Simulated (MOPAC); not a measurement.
# O2 (oxygen): PM3

What is the vertical ionisation energy of O2 (oxygen) at PM3? 

Program for the calculation: MOPAC 23.2.5.

7 further runs of the same task are left out: 7 set aside as unsound or not needed.

## (1) The system as given

O2 has 2 atoms, charge 0, and is taken as a triplet. As SMILES, `O=O`. The shape was relaxed beforehand at PM3.

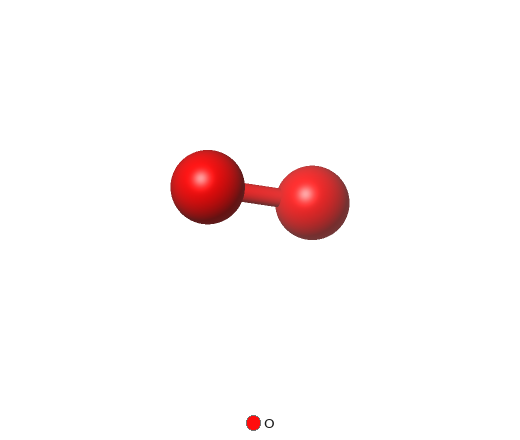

The structure, seen from a chosen angle (oxygen red).

## (2) The harmonic vibrations at PM3

File calc.mop:

```
THERMO(200,600,200) UHF FORCE TRIPLET PM3 AUX(PRECISION=6) THREADS=1
O2
O=O
O      0.528992 +1    -0.108355 +1     0.231302 +1
O     -0.526074 +1     0.088404 +1    -0.231190 +1
```

Launch:

```sh
$ mopac calc.mop
```

calc.out:

```text
MOPAC v23.2.5
PM3 CALCULATION RESULTS
[...]
           Empirical Formula: O2  =     2 atoms
      MOLECULAR POINT GROUP   :   D*h
[...]
 DIPOLE           X         Y         Z       TOTAL
 POINT-CHG.     0.000     0.000     0.000     0.000
 HYBRID        -0.000    -0.000    -0.000     0.000
 SUM            0.000    -0.000    -0.000     0.000
          GRADIENT NORM =   0.08809
[...]
          ZERO POINT ENERGY       3.003 KCAL/MOL
[...]
 FREQUENCY          2100.61         O 1 -- O 2        +100.0% (100.0%)    100.0%
[...]
   TEMP. (K)   PARTITION FUNCTION   H.O.F.    ENTHALPY  HEAT CAPACITY ENTROPY
                                   KCAL/MOL   CAL/MOLE    CAL/K/MOL  CAL/K/MOL
 298.00  VIB.     0.1000D+01                     0.2366     0.0081     0.0009
         ROT.     0.6712D+02                   592.1869     1.9872    10.3463
         INT.     0.6712D+02                   592.4235     1.9953    10.3472
         TRA.     0.1750D+27                  1480.4672     4.9680    36.3192
         TOT.                       -4.199    2072.8906     6.9633    46.6664
 200.00  VIB.     0.1000D+01                     0.0016     0.0001     0.0000
         ROT.     0.4505D+02                   397.4409     1.9872     9.5539
[...]
           FORCE CONSTANT IN CARTESIAN COORDINATES (Millidynes/A)
    ATOM   CHEMICAL       X               Y               Z
   NUMBER   SYMBOL  FORCE CONSTANT  FORCE CONSTANT  FORCE CONSTANT
      1       O       20.797619        0.013799        0.013799
      2       O       20.797619        0.013799        0.013799
[...]
 * JOB ENDED NORMALLY *
[...]
```

It took 0.04 s on 1 thread of AMD EPYC 9R45 (Zen 5), shared host.

## (3) The doublet cation: the energy at PM3

File mol.mop:

```
PM3 DOUBLET 1SCF DISP CHARGE=1 AUX(PRECISION=6) THREADS=1


O      0.528992 +1    -0.108355 +1     0.231302 +1
O     -0.526074 +1     0.088404 +1    -0.231190 +1
```

Launch:

```sh
$ mopac mol.mop
```

mol.out:

```text
MOPAC v23.2.5
PM3 CALCULATION RESULTS
[...]
           Empirical Formula: O2  =     2 atoms
      MOLECULAR POINT GROUP   :   D*h
[...]
     SCF FIELD WAS ACHIEVED
[...]
                              SUM =        265.70720 KCAL/MOL = FINAL HEAT OF FORMATION
          TOTAL ENERGY            =       -572.32770 EV
          ELECTRONIC ENERGY       =       -939.42258 EV
          CORE-CORE REPULSION     =        367.09488 EV
          COSMO AREA              =         49.70 SQUARE ANGSTROMS
          COSMO VOLUME            =         31.81 CUBIC ANGSTROMS
          IONIZATION POTENTIAL    =         22.108686 EV
          ALPHA SOMO LUMO (EV)    =        -22.109-11.703
          BETA  SOMO LUMO (EV)    =        -26.946-11.377
          NO. OF ALPHA ELECTRONS  =          6
          NO. OF BETA  ELECTRONS  =          5
          MOLECULAR WEIGHT        =         31.9988         POINT GROUP:  D*h
[...]
                             CARTESIAN COORDINATES
   1    O        0.528992000    -0.108355000     0.231302000
   2    O       -0.526074000     0.088404000    -0.231190000
           Empirical Formula: O2  =     2 atoms
      MOLECULAR POINT GROUP   :   D*h
[...]
              NET ATOMIC CHARGES AND DIPOLE CONTRIBUTIONS
  ATOM NO.   TYPE          CHARGE      No. of ELECS.   s-Pop       p-Pop
    1          O           0.500000        5.5000     1.92279     3.57721
    2          O           0.500000        5.5000     1.92279     3.57721
 DIPOLE           X         Y         Z       TOTAL
 POINT-CHG.    -0.000     0.000    -0.000     0.000
 HYBRID         0.000    -0.000     0.000     0.000
 SUM           -0.000     0.000    -0.000     0.000
[...]
                    (S**2)  =    0.750005
[...]
 * JOB ENDED NORMALLY *
[...]
```

Run time: 0.04 s. Hardware: 1 thread of AMD EPYC 9R45 (Zen 5), shared host.

## (4) What came out

At PM3:

| quantity | value |
| --- | --- |
| run 2, PM3: heat of formation | -4.2 kcal/mol |
| run 2, PM3: harmonic wavenumber | 2101 cm⁻¹ |
| run 2, PM3: zero-point energy | 12.6 kJ/mol |
| doublet cation: total energy | -21.03266 Eh |
| doublet cation: HOMO energy (over α and β) | -22.11 eV |
| doublet cation: heat of formation | 265.7 kcal/mol |
| doublet cation: ⟨S²⟩ | 0.750 |
| vertical ionisation energy (to the doublet cation) | 11.704 eV |

**Reading.** Removing an electron at fixed nuclei costs 11.70 eV (1129 kJ/mol). The one mode (run 2, PM3) is real, so the shape is a minimum at this level.
